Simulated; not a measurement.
# Transmission past a defect: (2,2) C nanotube, divacancy of C and C, part 3 of 5

Wanted: the relaxed defect and the transmission past it, beside the channels of the perfect wire.

DFT PBE, plane waves, PAW; relaxation of a wire's period (the session's first sound run).

So far. Step 2 (The relaxed wire): The cell's length comes to 2.582 Å with spin left out. Step 3 (Bands of the perfect wire, box 9.5 × 9.5 Å): At the computed energy nearest the Fermi level there are 2 channels a spin.

## (4) Relaxation of the scattering region

This step: DFT PBE, plane waves, PAW; relaxation of a junction in a wire, ends held.

System of this step: (2,2) C nanotube, divacancy of C and C. The cell holds 70 atoms: 70 C. Cell: a = 9.512 Å, b = 9.512 Å, c = 23.241 Å, α = 90.0°, β = 90.0°, γ = 90.0°. Regions: held atoms, 48 atoms (48 C); free atoms, 22 atoms (22 C). Vacuum lies along a and b. The structure's axis is c.

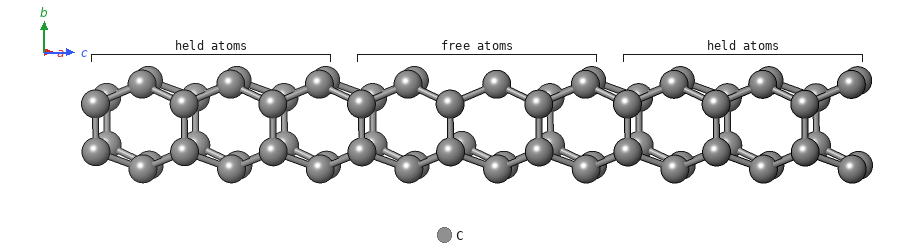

The cell of this step (carbon grey).

22 atoms at the defect are free to relax, while 48 stay where the perfect wire has them, so that the ends still repeat as a lead. The cutoff is set under the files' recommended one to save time.

input.yaml

```yaml
crystal:
  lattice:
    - [9.512, 0.0, 0.0]
    - [0.0, 9.512, 0.0]
    - [0.0, 0.0, 23.241208054]
  atoms:
    - { symbol: C, position: [0.623207161, 0.582076958, 0.0] }
    - { symbol: C, position: [0.634051142, 0.436873265, 0.0] }
    - { symbol: C, position: [0.417923042, 0.623207161, 0.055555556] }
    - { symbol: C, position: [0.563126735, 0.634051142, 0.055555556] }
    - { symbol: C, position: [0.436873265, 0.365948858, 0.055555556] }
    - { symbol: C, position: [0.582076958, 0.376792839, 0.055555556] }
    - { symbol: C, position: [0.365948858, 0.563126735, 0.0] }
    - { symbol: C, position: [0.376792839, 0.417923042, 0.0] }
    - { symbol: C, position: [0.623207161, 0.582076958, 0.111111111] }
    - { symbol: C, position: [0.634051142, 0.436873265, 0.111111111] }
    - { symbol: C, position: [0.417923042, 0.623207161, 0.166666667] }
    - { symbol: C, position: [0.563126735, 0.634051142, 0.166666667] }
    - { symbol: C, position: [0.436873265, 0.365948858, 0.166666667] }
    - { symbol: C, position: [0.582076958, 0.376792839, 0.166666667] }
    - { symbol: C, position: [0.365948858, 0.563126735, 0.111111111] }
    - { symbol: C, position: [0.376792839, 0.417923042, 0.111111111] }
    - { symbol: C, position: [0.623207161, 0.582076958, 0.222222222] }
    - { symbol: C, position: [0.634051142, 0.436873265, 0.222222222] }
    - { symbol: C, position: [0.417923042, 0.623207161, 0.277777778] }
    - { symbol: C, position: [0.563126735, 0.634051142, 0.277777778] }
    - { symbol: C, position: [0.436873265, 0.365948858, 0.277777778] }
    - { symbol: C, position: [0.582076958, 0.376792839, 0.277777778] }
    - { symbol: C, position: [0.365948858, 0.563126735, 0.222222222] }
    - { symbol: C, position: [0.376792839, 0.417923042, 0.222222222] }
    - { symbol: C, position: [0.623207161, 0.582076958, 0.333333333] }
    - { symbol: C, position: [0.634051142, 0.436873265, 0.333333333] }
    - { symbol: C, position: [0.417923042, 0.623207161, 0.388888889] }
    - { symbol: C, position: [0.563126735, 0.634051142, 0.388888889] }
    - { symbol: C, position: [0.436873265, 0.365948858, 0.388888889] }
    - { symbol: C, position: [0.582076958, 0.376792839, 0.388888889] }
    - { symbol: C, position: [0.365948858, 0.563126735, 0.333333333] }
    - { symbol: C, position: [0.376792839, 0.417923042, 0.333333333] }
    - { symbol: C, position: [0.634051142, 0.436873265, 0.444444444] }
    - { symbol: C, position: [0.417923042, 0.623207161, 0.5] }
    - { symbol: C, position: [0.436873265, 0.365948858, 0.5] }
    - { symbol: C, position: [0.582076958, 0.376792839, 0.5] }
    - { symbol: C, position: [0.365948858, 0.563126735, 0.444444444] }
    - { symbol: C, position: [0.376792839, 0.417923042, 0.444444444] }
    - { symbol: C, position: [0.623207161, 0.582076958, 0.555555556] }
    - { symbol: C, position: [0.634051142, 0.436873265, 0.555555556] }
    - { symbol: C, position: [0.417923042, 0.623207161, 0.611111111] }
    - { symbol: C, position: [0.563126735, 0.634051142, 0.611111111] }
    - { symbol: C, position: [0.436873265, 0.365948858, 0.611111111] }
    - { symbol: C, position: [0.582076958, 0.376792839, 0.611111111] }
    - { symbol: C, position: [0.365948858, 0.563126735, 0.555555556] }
    - { symbol: C, position: [0.376792839, 0.417923042, 0.555555556] }
    - { symbol: C, position: [0.623207161, 0.582076958, 0.666666667] }
    - { symbol: C, position: [0.634051142, 0.436873265, 0.666666667] }
    - { symbol: C, position: [0.417923042, 0.623207161, 0.722222222] }
    - { symbol: C, position: [0.563126735, 0.634051142, 0.722222222] }
    - { symbol: C, position: [0.436873265, 0.365948858, 0.722222222] }
    - { symbol: C, position: [0.582076958, 0.376792839, 0.722222222] }
    - { symbol: C, position: [0.365948858, 0.563126735, 0.666666667] }
    - { symbol: C, position: [0.376792839, 0.417923042, 0.666666667] }
    - { symbol: C, position: [0.623207161, 0.582076958, 0.777777778] }
    - { symbol: C, position: [0.634051142, 0.436873265, 0.777777778] }
    - { symbol: C, position: [0.417923042, 0.623207161, 0.833333333] }
    - { symbol: C, position: [0.563126735, 0.634051142, 0.833333333] }
    - { symbol: C, position: [0.436873265, 0.365948858, 0.833333333] }
    - { symbol: C, position: [0.582076958, 0.376792839, 0.833333333] }
    - { symbol: C, position: [0.365948858, 0.563126735, 0.777777778] }
    - { symbol: C, position: [0.376792839, 0.417923042, 0.777777778] }
    - { symbol: C, position: [0.623207161, 0.582076958, 0.888888889] }
    - { symbol: C, position: [0.634051142, 0.436873265, 0.888888889] }
    - { symbol: C, position: [0.417923042, 0.623207161, 0.944444444] }
    - { symbol: C, position: [0.563126735, 0.634051142, 0.944444444] }
    - { symbol: C, position: [0.436873265, 0.365948858, 0.944444444] }
    - { symbol: C, position: [0.582076958, 0.376792839, 0.944444444] }
    - { symbol: C, position: [0.365948858, 0.563126735, 0.888888889] }
    - { symbol: C, position: [0.376792839, 0.417923042, 0.888888889] }
kpoints:
  mp_grid: { grid: [1, 1, 1] }
scf:
  occupations: { method: fermi_dirac, width: 0.1 }
hamiltonian:
  xc: pbe
relax:
  constraints:
    - { sites: [0, 1, 2, 3, 4, 5, 6, 7, 8, 9, 10, 11, 12, 13, 14, 15, 16, 17, 18, 19, 20, 21, 22, 23, 46, 47, 48, 49, 50, 51, 52, 53, 54, 55, 56, 57, 58, 59, 60, 61, 62, 63, 64, 65, 66, 67, 68, 69] }
  f_tol: 0.07
  max_steps: 30
basis:
  ecutwfc: "340 eV"
```

Run with:

```sh
$ dft run input.yaml --threads 8 --pin off --max-ram 16384MiB --backend cpu --events-out ev --progress --plain --runs-dir out
```

Numbers of over 12 decimals in the logs are rounded to 6 here.

Log:

```text
[...]
Crystal: 70 atoms, lattice volume = 2102.821 Å³
Basis set: ecut = 340 eV, 29909 PW (Γ), exchange–correlation on 120×120×288 points (8 copies of the dense FFT grid, shifted against one another)
Bands: 210, of which v1, the nominal top of the filled ones, is band 140 counted from 1 (139 counted from 0)
Symmetry: 1 space group operations
[...]
k-points: 1
[...]
SCF iter   1: F=—  HF=-17482.793135 eV  |F-HF|=—  |Δ(HF+E_count)|=         —  Δρ=1.19e-2  dr2=1.04e1  ethr=1.77e-3  ⟨swp⟩=13.0  Hψ=1477  notcnv=0  defer=35
[...]
SCF iter   7: F=-17482.341122 eV  HF=-17482.341128 eV  |F-HF|=6.60e-6  |Δ(HF+E_count)|=   6.59e-5  Δρ=2.43e-5  dr2=2.05e-5  ethr=3.57e-8  ⟨swp⟩=3.0  Hψ=660  notcnv=0
SCF 1 converged in 7 iterations: F = -17482.341122 eV  dr2 = 2.05e-5
[...]
relax step   1: F+E_penalty+E_count = -17482.34112184 eV  Δ(F+E_penalty+E_count) = +0.000e0 eV  max|allowed force component| = 2.198e0 eV/Å  Δτ_max = 0.0000 Å  (7 SCF iters, dr2 threshold 1.00e-4 eV, accepted)
[...]
SCF iter   7: F=-17483.260516 eV  HF=-17483.260545 eV  |F-HF|=2.94e-5  |Δ(HF+E_count)|=   2.90e-5  Δρ=2.83e-5  dr2=4.74e-5  ethr=3.57e-8  ⟨swp⟩=3.0  Hψ=628  notcnv=0
SCF 2 converged in 7 iterations: F = -17483.260516 eV  dr2 = 4.74e-5
[...]
relax step   2: F+E_penalty+E_count = -17483.26051593 eV  Δ(F+E_penalty+E_count) = -9.194e-1 eV  max|allowed force component| = 1.674e0 eV/Å  Δτ_max = 0.1961 Å  (7 SCF iters, dr2 threshold 1.00e-4 eV, accepted)
[...]
SCF iter   7: F=-17483.955069 eV  HF=-17483.955122 eV  |F-HF|=5.31e-5  |Δ(HF+E_count)|=   4.29e-5  Δρ=4.31e-5  dr2=8.82e-5  ethr=3.57e-8  ⟨swp⟩=2.0  Hψ=674  notcnv=0
SCF 3 converged in 7 iterations: F = -17483.955069 eV  dr2 = 8.82e-5
[...]
relax step   3: F+E_penalty+E_count = -17483.95506860 eV  Δ(F+E_penalty+E_count) = -6.946e-1 eV  max|allowed force component| = 1.418e0 eV/Å  Δτ_max = 0.1937 Å  (7 SCF iters, dr2 threshold 1.00e-4 eV, accepted)
[...]
relax step   4: F+E_penalty+E_count = -17484.38727180 eV  Δ(F+E_penalty+E_count) = -4.322e-1 eV  max|allowed force component| = 1.153e0 eV/Å  Δτ_max = 0.2000 Å  (8 SCF iters, dr2 threshold 1.00e-4 eV, accepted)
[...]
relax step   5: F+E_penalty+E_count = -17484.66700283 eV  Δ(F+E_penalty+E_count) = -2.797e-1 eV  max|allowed force component| = 6.080e-1 eV/Å  Δτ_max = 0.1976 Å  (7 SCF iters, dr2 threshold 1.00e-4 eV, accepted)
[...]
relax step   6: F+E_penalty+E_count = -17484.53868099 eV  Δ(F+E_penalty+E_count) = +1.283e-1 eV  max|allowed force component| = 9.557e-1 eV/Å  Δτ_max = 0.1322 Å  (6 SCF iters, dr2 threshold 1.00e-4 eV, rejected (line search))
[...]
relax step   7: F+E_penalty+E_count = -17484.70304442 eV  Δ(F+E_penalty+E_count) = -3.604e-2 eV  max|allowed force component| = 2.197e-1 eV/Å  Δτ_max = 0.0498 Å  (10 SCF iters, accepted)
[...]
relax step   8: F+E_penalty+E_count = -17484.70846821 eV  Δ(F+E_penalty+E_count) = -5.424e-3 eV  max|allowed force component| = 1.233e-1 eV/Å  Δτ_max = 0.0151 Å  (6 SCF iters, dr2 threshold 6.30e-6 eV, accepted)
SCF iter   1: F=—  HF=-17484.711323 eV  |F-HF|=—  |Δ(HF+E_count)|=         —  Δρ=5.61e-4  dr2=6.50e-3  ethr=6.10e-5  ⟨swp⟩=3.0  Hψ=330  notcnv=0  defer=31
[...]
SCF iter   7: F=-17484.709135 eV  HF=-17484.709135 eV  |F-HF|=2.23e-9  |Δ(HF+E_count)|=   8.72e-8  Δρ=7.74e-7  dr2=1.68e-8  ethr=3.57e-11  ⟨swp⟩=4.0  Hψ=616  notcnv=0
SCF 9 converged in 7 iterations: F = -17484.709135 eV  dr2 = 1.68e-8
[...]
relax step   9: F+E_penalty+E_count = -17484.70913503 eV  Δ(F+E_penalty+E_count) = -6.668e-4 eV  max|allowed force component| = 4.284e-2 eV/Å  Δτ_max = 0.0097 Å  (7 SCF iters, accepted)
SCF converged after 7 iterations
Free energy (F): -17484.709135 eV
[...]
Internal energy: -17484.074451 eV  (E = F + TS)
E sigma→0 (E₀):  -17484.391793 eV
Entropy (-TS):   -0.634684 eV (-9.067 meV/atom)
Fermi energy:    -1.241484 eV
[...]
--- Forces (eV/Å), atoms counted from 1 ---
  atom   1  C     -0.01289060     0.08627306     0.02201920
  atom   2  C      0.02292487    -0.06720136    -0.00552845
  atom   3  C     -0.05373336    -0.00067405    -0.02573390
  atom   4  C      0.06686062    -0.00485781    -0.03329489
  atom   5  C     -0.07047455    -0.00904309     0.00715560
  atom   6  C      0.07263053    -0.00072778     0.02949068
  atom   7  C      0.00397585     0.07783396     0.02466962
  atom   8  C     -0.00735646    -0.07765257     0.01375778
  atom   9  C     -0.03862218     0.12946991     0.03601483
  atom  10  C      0.02456375    -0.09401507     0.04709760
  atom  11  C     -0.08182245    -0.02846271     0.09445300
  atom  12  C      0.13590747     0.00498098    -0.12219492
  atom  13  C      0.03917769    -0.00026534    -0.05472674
  atom  14  C     -0.10557958    -0.01649267     0.01585823
  atom  15  C     -0.01669457     0.06168192     0.03004395
  atom  16  C      0.00973595    -0.10825208     0.04631918
  atom  17  C      0.02769557     0.37596812    -0.05989719
  atom  18  C     -0.01453674     0.01105204     0.37701860
  atom  19  C     -0.38717923    -0.27142399     0.67523872
  atom  20  C      0.25813264    -0.04211328    -0.49447373
  atom  21  C     -0.53676145     0.05275604     0.45415499
  atom  22  C      0.55344364     0.14783200     0.76059276
  atom  23  C     -0.04805007     0.25815580     0.18381212
  atom  24  C      0.08905386    -0.40651217     0.39044004
  atom  25  C     -0.01467994    -0.00062979     0.00420493
  atom  26  C      0.01810279    -0.01588020    -0.00061443
  atom  27  C      0.01258855     0.03271278    -0.02124076
  atom  28  C     -0.01488351    -0.03238509     0.01813834
  atom  29  C      0.03145510     0.01169762     0.00594228
  atom  30  C     -0.01787599    -0.03564136    -0.01177501
  atom  31  C     -0.00608744    -0.00780053    -0.01012030
  atom  32  C     -0.01204633     0.03412156    -0.00441564
  atom  33  C      0.02163771    -0.00811849     0.03356961
  atom  34  C     -0.01050622     0.02063881    -0.03220284
  atom  35  C     -0.01618282    -0.00016125    -0.00334771
  atom  36  C     -0.03403946     0.03004449    -0.04284245
  atom  37  C      0.03177331    -0.02907278     0.04094935
  atom  38  C      0.00190443    -0.01589829     0.00455002
  atom  39  C     -0.02830340    -0.01931674    -0.01790415
  atom  40  C      0.03128154     0.01828361     0.02069181
[...]
atom  59  C     -0.10858709     0.00209988    -0.04734860
  atom  60  C      0.06801019    -0.01604815    -0.03061100
  atom  61  C      0.00950566    -0.10945720    -0.01639430
  atom  62  C     -0.01751740     0.03506814     0.05657953
  atom  63  C     -0.00597838     0.06775646     0.03345578
  atom  64  C     -0.00108636    -0.05199809     0.02555534
  atom  65  C     -0.07245124     0.02135205     0.00539410
  atom  66  C      0.08623893    -0.00863498    -0.02216868
  atom  67  C     -0.07456752    -0.01007387    -0.01344516
  atom  68  C      0.07872427     0.00722129    -0.02453271
  atom  69  C     -0.00288194     0.07049724    -0.02899547
  atom  70  C     -0.00689868    -0.07266351    -0.00739959
  max |Σ_I F_I| component: 5.79e-5 eV/Å
--- Relaxed structure (9 steps of the walk, 8 accepted, 0 SCFs on fresh bases) ---
  F+E_penalty+E_count = -17484.70913503 eV   max|allowed force component| = 4.284e-2 eV/Å
  atoms:
    - { symbol: C, position: [0.623207, 0.582077, 0.0] }
    - { symbol: C, position: [0.634051142, 0.436873, 0.0] }
    - { symbol: C, position: [0.417923, 0.623207, 0.055556] }
    - { symbol: C, position: [0.563127, 0.634051142, 0.055556] }
    - { symbol: C, position: [0.436873, 0.365949, 0.055556] }
    - { symbol: C, position: [0.582077, 0.376793, 0.055556] }
    - { symbol: C, position: [0.365949, 0.563127, 0.0] }
    - { symbol: C, position: [0.376793, 0.417923, 0.0] }
    - { symbol: C, position: [0.623207, 0.582077, 0.111111] }
    - { symbol: C, position: [0.634051142, 0.436873, 0.111111] }
    - { symbol: C, position: [0.417923, 0.623207, 0.166667] }
    - { symbol: C, position: [0.563127, 0.634051142, 0.166667] }
    - { symbol: C, position: [0.436873, 0.365949, 0.166667] }
    - { symbol: C, position: [0.582077, 0.376793, 0.166667] }
    - { symbol: C, position: [0.365949, 0.563127, 0.111111] }
    - { symbol: C, position: [0.376793, 0.417923, 0.111111] }
    - { symbol: C, position: [0.623207, 0.582077, 0.222222] }
    - { symbol: C, position: [0.634051142, 0.436873, 0.222222] }
    - { symbol: C, position: [0.417923, 0.623207, 0.277778] }
    - { symbol: C, position: [0.563127, 0.634051142, 0.277778] }
    - { symbol: C, position: [0.436873, 0.365949, 0.277778] }
    - { symbol: C, position: [0.582077, 0.376793, 0.277778] }
    - { symbol: C, position: [0.365949, 0.563127, 0.222222] }
    - { symbol: C, position: [0.376793, 0.417923, 0.222222] }
    - { symbol: C, position: [0.617558, 0.582859, 0.333899] }
    - { symbol: C, position: [0.633772, 0.433447, 0.335024] }
    - { symbol: C, position: [0.403100, 0.632895, 0.390594] }
    - { symbol: C, position: [0.544171, 0.639170, 0.381305] }
    - { symbol: C, position: [0.436454, 0.370844, 0.390956] }
    - { symbol: C, position: [0.590457, 0.365438, 0.391174] }
    - { symbol: C, position: [0.361945, 0.565047, 0.334632] }
    - { symbol: C, position: [0.378102, 0.418003, 0.334996] }
    - { symbol: C, position: [0.659535, 0.361121, 0.443939] }
    - { symbol: C, position: [0.339314, 0.637505, 0.500495] }
    - { symbol: C, position: [0.441086, 0.373063, 0.498729] }
    - { symbol: C, position: [0.597692, 0.361492, 0.497343] }
    - { symbol: C, position: [0.348741, 0.576363, 0.447093] }
    - { symbol: C, position: [0.383087, 0.423139, 0.445710] }
    - { symbol: C, position: [0.631185, 0.563972, 0.563161] }
    - { symbol: C, position: [0.645660, 0.423539, 0.553842] }
[...]
- { symbol: C, position: [0.436873, 0.365949, 0.833333] }
    - { symbol: C, position: [0.582077, 0.376793, 0.833333] }
    - { symbol: C, position: [0.365949, 0.563127, 0.777778] }
    - { symbol: C, position: [0.376793, 0.417923, 0.777778] }
    - { symbol: C, position: [0.623207, 0.582077, 0.888889] }
    - { symbol: C, position: [0.634051142, 0.436873, 0.888889] }
    - { symbol: C, position: [0.417923, 0.623207, 0.944444] }
    - { symbol: C, position: [0.563127, 0.634051142, 0.944444] }
    - { symbol: C, position: [0.436873, 0.365949, 0.944444] }
    - { symbol: C, position: [0.582077, 0.376793, 0.944444] }
    - { symbol: C, position: [0.365949, 0.563127, 0.888889] }
    - { symbol: C, position: [0.376793, 0.417923, 0.888889] }
```

Wall time 25 s (8 threads of Arm Neoverse V2, shared host); peak memory 1.3 GiB; 3 min of CPU time.

Step by step:

| step | energy less that of the first step (eV) | largest force component (eV/Å) |
| --- | --- | --- |
| 1 | 0.0000 | 2.1983 |
| 2 | -0.9194 | 1.6743 |
| 3 | -1.6139 | 1.4177 |
| 4 | -2.0461 | 1.1532 |
| 5 | -2.3259 | 0.6080 |
| 6 | -2.1976 | 0.9557 |
| 7 | -2.3619 | 0.2197 |
| 8 | -2.3673 | 0.1233 |
| 9 | -2.3680 | 0.0428 |

Relaxation step 6 was tried and not accepted.

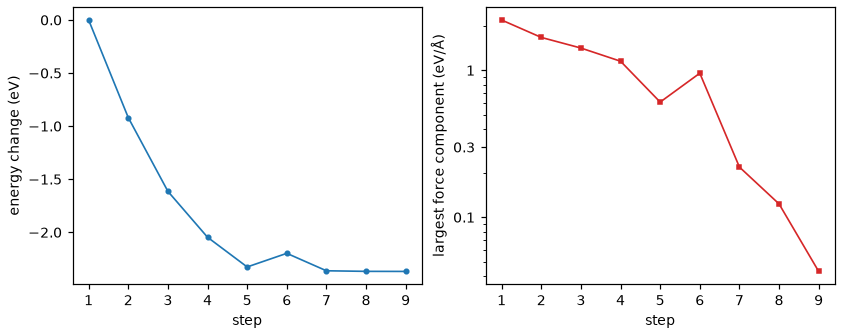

Energy and largest force along the relaxation.

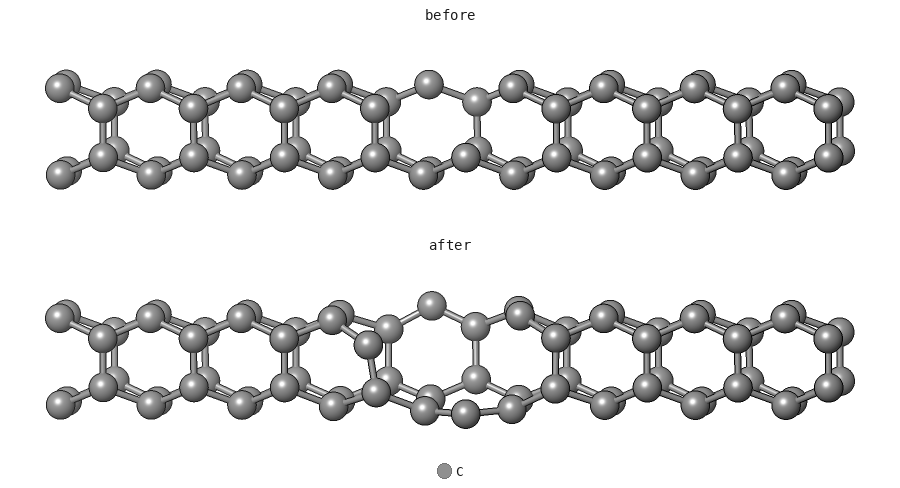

Before and after, at one scale.

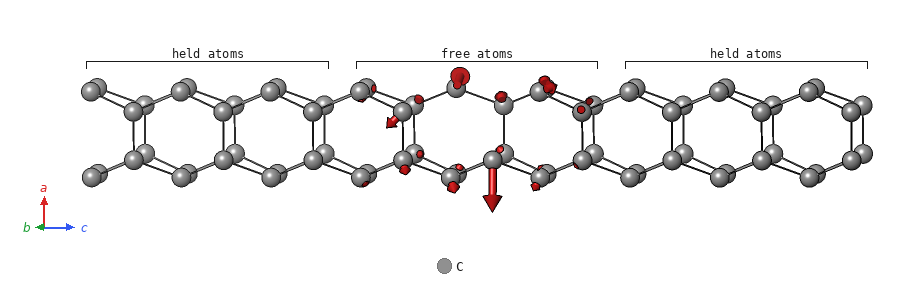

Displacements in the relaxation, exaggerated; the longest in the cell stands for 0.76 Å.

The atoms that moved most (Å):

| atom | dx | dy | dz | length |
| --- | --- | --- | --- | --- |
| C33 | 0.242 | -0.721 | -0.012 | 0.760 |
| C34 | -0.748 | 0.136 | 0.011 | 0.760 |
| C39 | 0.076 | -0.172 | 0.177 | 0.258 |
| C28 | -0.180 | 0.049 | -0.176 | 0.257 |
| C36 | 0.149 | -0.146 | -0.062 | 0.217 |
| C37 | -0.164 | 0.126 | 0.062 | 0.215 |
| C27 | -0.141 | 0.092 | 0.040 | 0.173 |
| C40 | 0.110 | -0.127 | -0.040 | 0.173 |

This step gave:

```
energy at zero smearing : -17484.3918 eV
```

The largest force component on a free atom ends at 0.043 eV/Å, under the limit of 0.07.  2 atoms of the wire itself, hydrogen apart, moved by over 0.45 Å, up to 0.76 Å.

(Continued in part 4 of 5.)

[Logs are printed without paths, hosts, clocks, repeated set-up lines and the standing remarks that a program may print on its own settings, such as how far it seeks lower states.]

[Hosts, paths, dates, database ids (printed as entryN), source tags and the programs' standing remarks are cut or masked in the printed files.]
